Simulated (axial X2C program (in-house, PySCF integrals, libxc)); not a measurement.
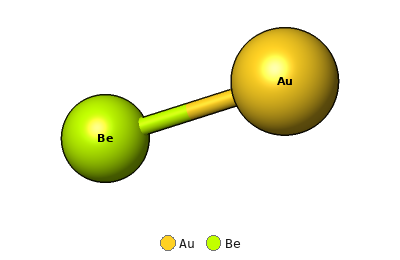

Figure 1. The molecule at the reference distance of 2.167 Å.

**Relativistic diatomic calculation, with input and output: AuBe⁻**

AuBe⁻, single determinant with Ω = 2 (not the lowest found). Computed at this level: PBE0, two-component X2C with atomic mean-field Coulomb and Gaunt terms, Au dyall-acv3z, Be dyall-av3z (cores contracted) (axial X2C program (in-house, PySCF integrals, libxc)).

**Input**
```
{"zs": [79, 4], "q": -1, "bas": ["dyall-acv3z", "dyall-av3z"], "levels": ["PBE0", "HF", "r2SCAN"], "cc": true, "r0": 2.26, "thr": -2.0, "nmax": 90, "npts": 10, "nst": 2, "ntry": 6}
```

The line is the task of a batch: nuclear charges, charge, bases, the levels to run, a first guess of the distance and further settings. This report covers PBE0 with spin-orbit coupling. The log is that of the reference distance 2.167 Å, started from orbitals converged before.

The run was one of a batch that the task file lists, launched with:
```bash
python <driver script> task.json out
```

**Log**
```
two-component X2C + atomic mean field  PBE0
basis functions 257  fitting functions 1205  grid points 5079
iter        total energy     max residual
   1     -19031.758339120     6.12e-06
   2     -19031.758339133     1.10e-05
   3     -19031.758339137     3.87e-06
   4     -19031.758339144     2.81e-06
   5     -19031.758339150     1.30e-06
   6     -19031.758339151     7.68e-07
converged
one-electron -26233.99361466  Coulomb 7515.23697274  exact exchange -91.67947673  xc functional -280.81256227  nuclear repulsion 77.16658913  atomic mean-field constant -17.67624736
```

**The points of the curve**

```csv
R (Å),E (hartree),"dipole (D; origin at the first atom, positive when the second is positive)",highest filled (eV),lowest empty (eV)
1.885,−19031.752080,−1.12,0.74,1.23
1.972,−19031.758078,−1.86,0.77,1.26
2.037,−19031.759781,−2.49,0.79,1.29
2.102,−19031.759710,−3.18,0.81,1.32
2.167,−19031.758339,−3.96,0.83,1.35
2.243,−19031.755534,−4.98,0.87,1.40
2.319,−19031.751858,−5.92,0.90,1.44
2.416,−19031.746359,−6.67,0.91,1.44
2.535,−19031.739057,−7.21,0.91,1.41
```

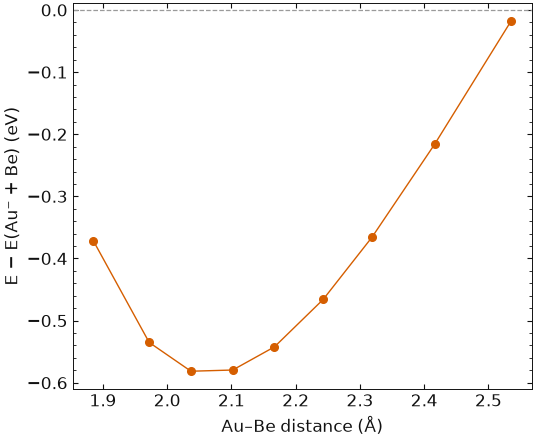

Figure 2. Energy at 9 bond lengths, for one set of occupations held fixed; the line joins the points. A polynomial of degree 6 through 8 points gives rₑ = 2.066 Å, ωₑ = 560.0 cm⁻¹, ωₑxₑ = 4.4 cm⁻¹ and Bₑ = 0.4583 cm⁻¹. The minimum lies 0.59 eV below Au⁻ + Be, each computed as one determinant at the same level.

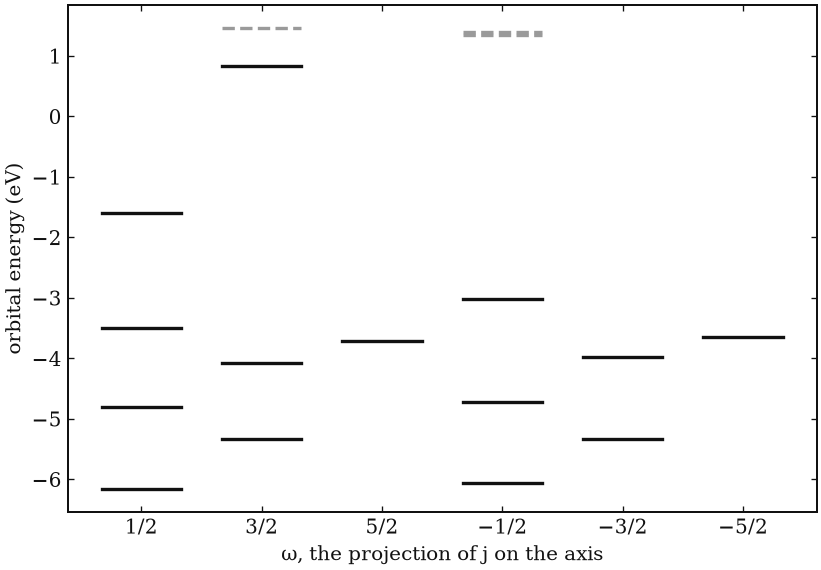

Figure 3. Orbital energies near the frontier at 2.17 Å, filled (solid) and empty (dashed). The highest filled spinor (3/2; 53 % Be p, 42 % Au p) lies at 0.83 eV, the lowest empty one (−1/2; 50 % Au p, 21 % Be p) at 1.35 eV. A filled level above zero is held only by the finite basis .

**Key numbers**

```
                 quantity                                                                 value
                  outcome                             converged; a filled level lies above zero
           bond length rₑ                                                               2.066 Å
                       ωₑ                                                            560.0 cm⁻¹
    energy at the minimum                                                  −19031.75994 hartree
depth below the fragments                                                               0.59 eV
                 hardware  1 thread of Arm Neoverse V1, 24 GiB of memory available, shared host
                wall time                                                                  17 s
```

**Remarks**

The highest filled level (PBE0, up to 0.91 eV) lies above zero. That is common for anions, where the functional's self-interaction leaves the outer electrons unbound; only the finite basis holds them, so such levels depend on it. Caveats: 9 of the 10 points asked for were kept.
